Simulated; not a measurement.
# Molecular dynamics, with input and output: WPH3F6 (part 1 of 4)

System: WPH3F6.
Method: RKS PBE/def2-SVP.

It belongs to a series of runs on one base structure; here: dynamics from the highest image of the converged band. Figures and captions count atoms from 1; the log counts them from 0 in places.

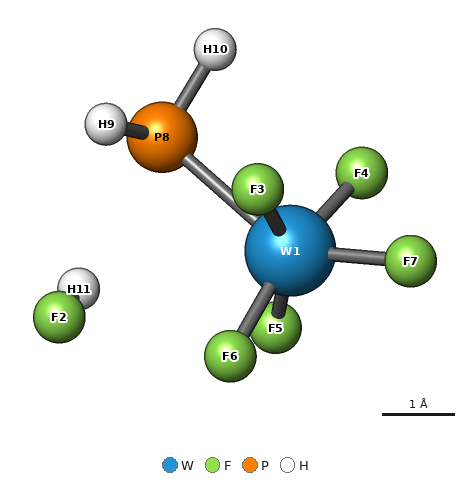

**Figure 1.** The starting structure (ball-and-stick view, seen at a tilt; atoms are numbered from 1 in the order of the input). Sticks mark near contacts.

### Results in brief

- outcome: finished
- mean temperature over the second half: 82 K
- trajectory: 200 steps, 100 fs
- ensemble: nve
- temperature in the input: 100.0 K
- time step: 0.5 fs
- potential energy (last step): −27436.6588 eV
- mean-field energy (last step): −27436.6588 eV
- largest force (length of the vector) (last step): 0.692 eV/Å
- hardware: 4 threads of Arm Neoverse V2, 24 GiB of memory available, shared host
- wall time: 6.6 min (CPU time 25 min)
- peak memory: 0.23 GiB

### Remarks

So short a trajectory is not equilibrated.

### Input
```yaml
crystal:
  periodic: [false, false, false]
  atoms:
    - { symbol: W, position_ang: [0.208062, 0.315818, -0.471821] }
    - { symbol: F, position_ang: [0.617015, -0.38751, 2.928856] }
    - { symbol: F, position_ang: [1.921245, -0.195137, -1.058403] }
    - { symbol: F, position_ang: [-0.25836, 2.077674, -0.945521] }
    - { symbol: F, position_ang: [-1.268396, 0.470618, 0.67222] }
    - { symbol: F, position_ang: [0.118415, -1.44421, 0.137567] }
    - { symbol: F, position_ang: [-0.236882, 0.024599, -2.268519] }
    - { symbol: P, position_ang: [1.600196, 1.682142, 1.166864] }
    - { symbol: H, position_ang: [2.79162, 0.884677, 1.203073] }
    - { symbol: H, position_ang: [2.105782, 2.650247, 0.235716] }
    - { symbol: H, position_ang: [0.270404, 0.479682, 3.02617] }
basis:
  gaussian: { orbitals: def2-SVP }
hamiltonian:
  xc: pbe
md:
  timestep: 0.5
  n_steps: 200
  ensemble: nve
  temperature: 100.0
  initial_velocities: maxwell_boltzmann
  seed: 6859
```

Run as:
```bash
dft run input.yaml --threads 4 --pin off --max-ram 5120MiB --backend cpu --events-out ev --progress --plain --runs-dir out
```

### What the program printed
```
Engine: dft, aarch64-unknown-linux-gnu
Functional definition: PBE
  parameter kappa = 0.804
  parameter beta = 0.06672455060314922
  exchange = pbe_x(kappa = kappa, mu = beta*pi^2/3)
  correlation = pbe_c(beta = beta)
1576 factors; their error is unknown
mean field evaluation 1: about -27423.0374 eV, gradient 8.7e1 eV
mean field evaluation 2: about -27053.4965 eV, gradient 3.4e2 eV
mean field evaluation 4: about -27436.3003 eV, gradient 1.3e1 eV
mean field evaluation 8: about -27436.7512 eV, gradient 1.1e0 eV
mean field evaluation 16: about -27436.6682 eV, gradient 1.5e-2 eV
mean field -27436.66822028 eV, -1008.2789598535 hartree, gradient 6.2e-5 eV, S^2 0.000000; 0 other end points of the search recorded, 0 dependent functions left out
the calculation of the forces begins
reference -27436.66828896 eV, -1008.2789623777 hartree; 43, 43 occupied and 106, 106 virtual orbitals, 1576 factors
md step     0: t =     0.00 fs  T =   100.0 K  F+E_penalty+E_count = -27436.66822028 eV  E_kin = 0.116334 eV  conserved = -27436.55188628 eV  (36 SCF iters)
these checks for a lower state are left out or cut short: starts, cluster_reference, orbital_swaps, neighbouring_geometries, increment
1576 factors; their error is unknown
mean field -27436.66723750 eV, -1008.2789237370 hartree, gradient 1.3e-5 eV, S^2 0.000000; 0 other end points of the search recorded, 0 dependent functions left out
the calculation of the forces begins
reference -27436.66730619 eV, -1008.2789262614 hartree; 43, 43 occupied and 106, 106 virtual orbitals, 1576 factors
md step     1: t =     0.50 fs  T =    99.2 K  F+E_penalty+E_count = -27436.66723750 eV  E_kin = 0.115373 eV  conserved = -27436.55186482 eV  (36 SCF iters)
[... from here on the SCF iterations and repeated set-up lines of each step are left out, up to the last step ...]
md step     2: t =     1.00 fs  T =    97.0 K  F+E_penalty+E_count = -27436.66460251 eV  E_kin = 0.112798 eV  conserved = -27436.55180410 eV  (36 SCF iters)
md step     3: t =     1.50 fs  T =    94.1 K  F+E_penalty+E_count = -27436.66125486 eV  E_kin = 0.109521 eV  conserved = -27436.55173433 eV  (36 SCF iters)
md step     4: t =     2.00 fs  T =    91.6 K  F+E_penalty+E_count = -27436.65826692 eV  E_kin = 0.106574 eV  conserved = -27436.55169302 eV  (36 SCF iters)
md step     5: t =     2.50 fs  T =    89.9 K  F+E_penalty+E_count = -27436.65627094 eV  E_kin = 0.104569 eV  conserved = -27436.55170202 eV  (36 SCF iters)
md step     6: t =     3.00 fs  T =    88.9 K  F+E_penalty+E_count = -27436.65513280 eV  E_kin = 0.103381 eV  conserved = -27436.55175213 eV  (36 SCF iters)
md step     7: t =     3.50 fs  T =    87.9 K  F+E_penalty+E_count = -27436.65409033 eV  E_kin = 0.102280 eV  conserved = -27436.55181042 eV  (36 SCF iters)
md step     8: t =     4.00 fs  T =    86.3 K  F+E_penalty+E_count = -27436.65224878 eV  E_kin = 0.100406 eV  conserved = -27436.55184311 eV  (37 SCF iters)
md step     9: t =     4.50 fs  T =    83.6 K  F+E_penalty+E_count = -27436.64909868 eV  E_kin = 0.097264 eV  conserved = -27436.55183491 eV  (36 SCF iters)
md step    10: t =     5.00 fs  T =    79.9 K  F+E_penalty+E_count = -27436.64475885 eV  E_kin = 0.092965 eV  conserved = -27436.55179364 eV  (36 SCF iters)
md step    11: t =     5.50 fs  T =    75.8 K  F+E_penalty+E_count = -27436.63986523 eV  E_kin = 0.088124 eV  conserved = -27436.55174172 eV  (36 SCF iters)
md step    12: t =     6.00 fs  T =    71.8 K  F+E_penalty+E_count = -27436.63522637 eV  E_kin = 0.083523 eV  conserved = -27436.55170365 eV  (36 SCF iters)
md step    13: t =     6.50 fs  T =    68.5 K  F+E_penalty+E_count = -27436.63143942 eV  E_kin = 0.079744 eV  conserved = -27436.55169567 eV  (36 SCF iters)
md step    14: t =     7.00 fs  T =    66.1 K  F+E_penalty+E_count = -27436.62863001 eV  E_kin = 0.076909 eV  conserved = -27436.55172092 eV  (36 SCF iters)
md step    15: t =     7.50 fs  T =    64.2 K  F+E_penalty+E_count = -27436.62640397 eV  E_kin = 0.074636 eV  conserved = -27436.55176790 eV  (36 SCF iters)
md step    16: t =     8.00 fs  T =    62.1 K  F+E_penalty+E_count = -27436.62402989 eV  E_kin = 0.072216 eV  conserved = -27436.55181412 eV  (36 SCF iters)
md step    17: t =     8.50 fs  T =    59.3 K  F+E_penalty+E_count = -27436.62079586 eV  E_kin = 0.068962 eV  conserved = -27436.55183389 eV  (36 SCF iters)
md step    18: t =     9.00 fs  T =    55.5 K  F+E_penalty+E_count = -27436.61640876 eV  E_kin = 0.064598 eV  conserved = -27436.55181075 eV  (36 SCF iters)
md step    19: t =     9.50 fs  T =    51.1 K  F+E_penalty+E_count = -27436.61124118 eV  E_kin = 0.059492 eV  conserved = -27436.55174939 eV  (38 SCF iters)
md step    20: t =    10.00 fs  T =    46.9 K  F+E_penalty+E_count = -27436.60624761 eV  E_kin = 0.054569 eV  conserved = -27436.55167828 eV  (36 SCF iters)
md step    21: t =    10.50 fs  T =    43.7 K  F+E_penalty+E_count = -27436.60252215 eV  E_kin = 0.050886 eV  conserved = -27436.55163621 eV  (36 SCF iters)
md step    22: t =    11.00 fs  T =    42.2 K  F+E_penalty+E_count = -27436.60071076 eV  E_kin = 0.049064 eV  conserved = -27436.55164704 eV  (36 SCF iters)
md step    23: t =    11.50 fs  T =    42.1 K  F+E_penalty+E_count = -27436.60064696 eV  E_kin = 0.048943 eV  conserved = -27436.55170404 eV  (36 SCF iters)
md step    24: t =    12.00 fs  T =    42.7 K  F+E_penalty+E_count = -27436.60145783 eV  E_kin = 0.049684 eV  conserved = -27436.55177355 eV  (37 SCF iters)
md step    25: t =    12.50 fs  T =    43.2 K  F+E_penalty+E_count = -27436.60207120 eV  E_kin = 0.050253 eV  conserved = -27436.55181817 eV  (37 SCF iters)
md step    26: t =    13.00 fs  T =    43.0 K  F+E_penalty+E_count = -27436.60178636 eV  E_kin = 0.049967 eV  conserved = -27436.55181901 eV  (37 SCF iters)
md step    27: t =    13.50 fs  T =    41.9 K  F+E_penalty+E_count = -27436.60057703 eV  E_kin = 0.048796 eV  conserved = -27436.55178137 eV  (37 SCF iters)
md step    28: t =    14.00 fs  T =    40.7 K  F+E_penalty+E_count = -27436.59901808 eV  E_kin = 0.047290 eV  conserved = -27436.55172775 eV  (37 SCF iters)
md step    29: t =    14.50 fs  T =    39.8 K  F+E_penalty+E_count = -27436.59794134 eV  E_kin = 0.046257 eV  conserved = -27436.55168443 eV  (37 SCF iters)
md step    30: t =    15.00 fs  T =    39.8 K  F+E_penalty+E_count = -27436.59802332 eV  E_kin = 0.046353 eV  conserved = -27436.55167043 eV  (36 SCF iters)
md step    31: t =    15.50 fs  T =    41.1 K  F+E_penalty+E_count = -27436.59948228 eV  E_kin = 0.047791 eV  conserved = -27436.55169153 eV  (36 SCF iters)
md step    32: t =    16.00 fs  T =    43.2 K  F+E_penalty+E_count = -27436.60198773 eV  E_kin = 0.050249 eV  conserved = -27436.55173831 eV  (36 SCF iters)
md step    33: t =    16.50 fs  T =    45.6 K  F+E_penalty+E_count = -27436.60481035 eV  E_kin = 0.053021 eV  conserved = -27436.55178922 eV  (36 SCF iters)
md step    34: t =    17.00 fs  T =    47.6 K  F+E_penalty+E_count = -27436.60716345 eV  E_kin = 0.055345 eV  conserved = -27436.55181823 eV  (36 SCF iters)
md step    35: t =    17.50 fs  T =    48.8 K  F+E_penalty+E_count = -27436.60860794 eV  E_kin = 0.056801 eV  conserved = -27436.55180721 eV  (36 SCF iters)
md step    36: t =    18.00 fs  T =    49.5 K  F+E_penalty+E_count = -27436.60932531 eV  E_kin = 0.057567 eV  conserved = -27436.55175851 eV  (36 SCF iters)
md step    37: t =    18.50 fs  T =    50.2 K  F+E_penalty+E_count = -27436.61007067 eV  E_kin = 0.058372 eV  conserved = -27436.55169847 eV  (36 SCF iters)
md step    38: t =    19.00 fs  T =    51.7 K  F+E_penalty+E_count = -27436.61176233 eV  E_kin = 0.060097 eV  conserved = -27436.55166509 eV  (36 SCF iters)
md step    39: t =    19.50 fs  T =    54.3 K  F+E_penalty+E_count = -27436.61490681 eV  E_kin = 0.063224 eV  conserved = -27436.55168273 eV  (36 SCF iters)
md step    40: t =    20.00 fs  T =    58.0 K  F+E_penalty+E_count = -27436.61922934 eV  E_kin = 0.067485 eV  conserved = -27436.55174478 eV  (37 SCF iters)
md step    41: t =    20.50 fs  T =    61.9 K  F+E_penalty+E_count = -27436.62377447 eV  E_kin = 0.071957 eV  conserved = -27436.55181756 eV  (36 SCF iters)
md step    42: t =    21.00 fs  T =    64.9 K  F+E_penalty+E_count = -27436.62741776 eV  E_kin = 0.075555 eV  conserved = -27436.55186268 eV  (36 SCF iters)
md step    43: t =    21.50 fs  T =    66.7 K  F+E_penalty+E_count = -27436.62945202 eV  E_kin = 0.077592 eV  conserved = -27436.55186017 eV  (37 SCF iters)
md step    44: t =    22.00 fs  T =    67.1 K  F+E_penalty+E_count = -27436.62990222 eV  E_kin = 0.078086 eV  conserved = -27436.55181605 eV  (36 SCF iters)
md step    45: t =    22.50 fs  T =    66.8 K  F+E_penalty+E_count = -27436.62944448 eV  E_kin = 0.077690 eV  conserved = -27436.55175426 eV  (36 SCF iters)
md step    46: t =    23.00 fs  T =    66.5 K  F+E_penalty+E_count = -27436.62903736 eV  E_kin = 0.077334 eV  conserved = -27436.55170331 eV  (36 SCF iters)
md step    47: t =    23.50 fs  T =    66.9 K  F+E_penalty+E_count = -27436.62947535 eV  E_kin = 0.077791 eV  conserved = -27436.55168448 eV  (36 SCF iters)
md step    48: t =    24.00 fs  T =    68.2 K  F+E_penalty+E_count = -27436.63105389 eV  E_kin = 0.079349 eV  conserved = -27436.55170453 eV  (36 SCF iters)
md step    49: t =    24.50 fs  T =    70.2 K  F+E_penalty+E_count = -27436.63346026 eV  E_kin = 0.081706 eV  conserved = -27436.55175398 eV  (36 SCF iters)
md step    50: t =    25.00 fs  T =    72.3 K  F+E_penalty+E_count = -27436.63592185 eV  E_kin = 0.084111 eV  conserved = -27436.55181069 eV  (36 SCF iters)
md step    51: t =    25.50 fs  T =    73.7 K  F+E_penalty+E_count = -27436.63756102 eV  E_kin = 0.085714 eV  conserved = -27436.55184677 eV  (36 SCF iters)
md step    52: t =    26.00 fs  T =    73.9 K  F+E_penalty+E_count = -27436.63782784 eV  E_kin = 0.085986 eV  conserved = -27436.55184197 eV  (37 SCF iters)
md step    53: t =    26.50 fs  T =    73.1 K  F+E_penalty+E_count = -27436.63680627 eV  E_kin = 0.085010 eV  conserved = -27436.55179671 eV  (36 SCF iters)
md step    54: t =    27.00 fs  T =    71.7 K  F+E_penalty+E_count = -27436.63519759 eV  E_kin = 0.083461 eV  conserved = -27436.55173617 eV  (36 SCF iters)
md step    55: t =    27.50 fs  T =    70.7 K  F+E_penalty+E_count = -27436.63392777 eV  E_kin = 0.082230 eV  conserved = -27436.55169825 eV  (36 SCF iters)
md step    56: t =    28.00 fs  T =    70.4 K  F+E_penalty+E_count = -27436.63357356 eV  E_kin = 0.081865 eV  conserved = -27436.55170842 eV  (36 SCF iters)
md step    57: t =    28.50 fs  T =    70.7 K  F+E_penalty+E_count = -27436.63397799 eV  E_kin = 0.082217 eV  conserved = -27436.55176133 eV  (36 SCF iters)
md step    58: t =    29.00 fs  T =    70.9 K  F+E_penalty+E_count = -27436.63433092 eV  E_kin = 0.082506 eV  conserved = -27436.55182446 eV  (36 SCF iters)
md step    59: t =    29.50 fs  T =    70.3 K  F+E_penalty+E_count = -27436.63366277 eV  E_kin = 0.081803 eV  conserved = -27436.55186019 eV  (36 SCF iters)
md step    60: t =    30.00 fs  T =    68.4 K  F+E_penalty+E_count = -27436.63141758 eV  E_kin = 0.079568 eV  conserved = -27436.55184918 eV  (36 SCF iters)
md step    61: t =    30.50 fs  T =    65.3 K  F+E_penalty+E_count = -27436.62775709 eV  E_kin = 0.075959 eV  conserved = -27436.55179829 eV  (37 SCF iters)
md step    62: t =    31.00 fs  T =    61.7 K  F+E_penalty+E_count = -27436.62346719 eV  E_kin = 0.071735 eV  conserved = -27436.55173215 eV  (36 SCF iters)
md step    63: t =    31.50 fs  T =    58.4 K  F+E_penalty+E_count = -27436.61957761 eV  E_kin = 0.067898 eV  conserved = -27436.55167981 eV  (36 SCF iters)
md step    64: t =    32.00 fs  T =    56.1 K  F+E_penalty+E_count = -27436.61690712 eV  E_kin = 0.065245 eV  conserved = -27436.55166242 eV  (36 SCF iters)
md step    65: t =    32.50 fs  T =    55.1 K  F+E_penalty+E_count = -27436.61572903 eV  E_kin = 0.064043 eV  conserved = -27436.55168617 eV  (36 SCF iters)
md step    66: t =    33.00 fs  T =    55.0 K  F+E_penalty+E_count = -27436.61567243 eV  E_kin = 0.063932 eV  conserved = -27436.55174058 eV  (36 SCF iters)
md step    67: t =    33.50 fs  T =    55.1 K  F+E_penalty+E_count = -27436.61588921 eV  E_kin = 0.064088 eV  conserved = -27436.55180160 eV  (36 SCF iters)
md step    68: t =    34.00 fs  T =    54.7 K  F+E_penalty+E_count = -27436.61543456 eV  E_kin = 0.063595 eV  conserved = -27436.55183994 eV  (36 SCF iters)
md step    69: t =    34.50 fs  T =    53.2 K  F+E_penalty+E_count = -27436.61372327 eV  E_kin = 0.061889 eV  conserved = -27436.55183437 eV  (36 SCF iters)
md step    70: t =    35.00 fs  T =    50.8 K  F+E_penalty+E_count = -27436.61085295 eV  E_kin = 0.059068 eV  conserved = -27436.55178458 eV  (36 SCF iters)
md step    71: t =    35.50 fs  T =    48.0 K  F+E_penalty+E_count = -27436.60759449 eV  E_kin = 0.055878 eV  conserved = -27436.55171665 eV  (36 SCF iters)
md step    72: t =    36.00 fs  T =    45.8 K  F+E_penalty+E_count = -27436.60499079 eV  E_kin = 0.053321 eV  conserved = -27436.55166961 eV  (36 SCF iters)
md step    73: t =    36.50 fs  T =    44.8 K  F+E_penalty+E_count = -27436.60376349 eV  E_kin = 0.052093 eV  conserved = -27436.55167053 eV  (36 SCF iters)
md step    74: t =    37.00 fs  T =    44.9 K  F+E_penalty+E_count = -27436.60390176 eV  E_kin = 0.052186 eV  conserved = -27436.55171593 eV  (36 SCF iters)
md step    75: t =    37.50 fs  T =    45.5 K  F+E_penalty+E_count = -27436.60471432 eV  E_kin = 0.052940 eV  conserved = -27436.55177473 eV  (36 SCF iters)
md step    76: t =    38.00 fs  T =    46.0 K  F+E_penalty+E_count = -27436.60530049 eV  E_kin = 0.053490 eV  conserved = -27436.55181012 eV  (36 SCF iters)
md step    77: t =    38.50 fs  T =    45.8 K  F+E_penalty+E_count = -27436.60511021 eV  E_kin = 0.053307 eV  conserved = -27436.55180289 eV  (36 SCF iters)
md step    78: t =    39.00 fs  T =    45.1 K  F+E_penalty+E_count = -27436.60424642 eV  E_kin = 0.052487 eV  conserved = -27436.55175899 eV  (36 SCF iters)
md step    79: t =    39.50 fs  T =    44.4 K  F+E_penalty+E_count = -27436.60338264 eV  E_kin = 0.051680 eV  conserved = -27436.55170217 eV  (36 SCF iters)
md step    80: t =    40.00 fs  T =    44.5 K  F+E_penalty+E_count = -27436.60340089 eV  E_kin = 0.051741 eV  conserved = -27436.55165989 eV  (36 SCF iters)
md step    81: t =    40.50 fs  T =    45.8 K  F+E_penalty+E_count = -27436.60496119 eV  E_kin = 0.053310 eV  conserved = -27436.55165162 eV  (36 SCF iters)
md step    82: t =    41.00 fs  T =    48.6 K  F+E_penalty+E_count = -27436.60819106 eV  E_kin = 0.056508 eV  conserved = -27436.55168257 eV  (37 SCF iters)
md step    83: t =    41.50 fs  T =    52.3 K  F+E_penalty+E_count = -27436.61260440 eV  E_kin = 0.060863 eV  conserved = -27436.55174158 eV  (36 SCF iters)
md step    84: t =    42.00 fs  T =    56.3 K  F+E_penalty+E_count = -27436.61727846 eV  E_kin = 0.065474 eV  conserved = -27436.55180458 eV  (36 SCF iters)
md step    85: t =    42.50 fs  T =    59.6 K  F+E_penalty+E_count = -27436.62123449 eV  E_kin = 0.069392 eV  conserved = -27436.55184279 eV  (35 SCF iters)
md step    86: t =    43.00 fs  T =    61.9 K  F+E_penalty+E_count = -27436.62388635 eV  E_kin = 0.072051 eV  conserved = -27436.55183568 eV  (35 SCF iters)
md step    87: t =    43.50 fs  T =    63.2 K  F+E_penalty+E_count = -27436.62535188 eV  E_kin = 0.073568 eV  conserved = -27436.55178414 eV  (36 SCF iters)
md step    88: t =    44.00 fs  T =    64.2 K  F+E_penalty+E_count = -27436.62642884 eV  E_kin = 0.074714 eV  conserved = -27436.55171471 eV  (36 SCF iters)
md step    89: t =    44.50 fs  T =    65.8 K  F+E_penalty+E_count = -27436.62818190 eV  E_kin = 0.076515 eV  conserved = -27436.55166736 eV  (36 SCF iters)
md step    90: t =    45.00 fs  T =    68.5 K  F+E_penalty+E_count = -27436.63133629 eV  E_kin = 0.079666 eV  conserved = -27436.55167001 eV  (36 SCF iters)
md step    91: t =    45.50 fs  T =    72.3 K  F+E_penalty+E_count = -27436.63585378 eV  E_kin = 0.084134 eV  conserved = -27436.55171989 eV  (35 SCF iters)
md step    92: t =    46.00 fs  T =    76.7 K  F+E_penalty+E_count = -27436.64097374 eV  E_kin = 0.089188 eV  conserved = -27436.55178619 eV  (36 SCF iters)
md step    93: t =    46.50 fs  T =    80.7 K  F+E_penalty+E_count = -27436.64567980 eV  E_kin = 0.093848 eV  conserved = -27436.55183164 eV  (36 SCF iters)
md step    94: t =    47.00 fs  T =    83.8 K  F+E_penalty+E_count = -27436.64926730 eV  E_kin = 0.097431 eV  conserved = -27436.55183594 eV  (36 SCF iters)
md step    95: t =    47.50 fs  T =    85.8 K  F+E_penalty+E_count = -27436.65166433 eV  E_kin = 0.099861 eV  conserved = -27436.55180289 eV  (35 SCF iters)
md step    96: t =    48.00 fs  T =    87.4 K  F+E_penalty+E_count = -27436.65337811 eV  E_kin = 0.101624 eV  conserved = -27436.55175439 eV  (36 SCF iters)
md step    97: t =    48.50 fs  T =    88.9 K  F+E_penalty+E_count = -27436.65516177 eV  E_kin = 0.103445 eV  conserved = -27436.55171682 eV  (35 SCF iters)
md step    98: t =    49.00 fs  T =    91.0 K  F+E_penalty+E_count = -27436.65760576 eV  E_kin = 0.105897 eV  conserved = -27436.55170851 eV  (35 SCF iters)
md step    99: t =    49.50 fs  T =    93.8 K  F+E_penalty+E_count = -27436.66084005 eV  E_kin = 0.109105 eV  conserved = -27436.55173487 eV  (36 SCF iters)
md step   100: t =    50.00 fs  T =    96.8 K  F+E_penalty+E_count = -27436.66444918 eV  E_kin = 0.112663 eV  conserved = -27436.55178599 eV  (35 SCF iters)
md step   101: t =    50.50 fs  T =    99.5 K  F+E_penalty+E_count = -27436.66763085 eV  E_kin = 0.115791 eV  conserved = -27436.55183965 eV  (36 SCF iters)
md step   102: t =    51.00 fs  T =   101.2 K  F+E_penalty+E_count = -27436.66954779 eV  E_kin = 0.117678 eV  conserved = -27436.55186930 eV  (36 SCF iters)
md step   103: t =    51.50 fs  T =   101.3 K  F+E_penalty+E_count = -27436.66974411 eV  E_kin = 0.117888 eV  conserved = -27436.55185564 eV  (37 SCF iters)
```
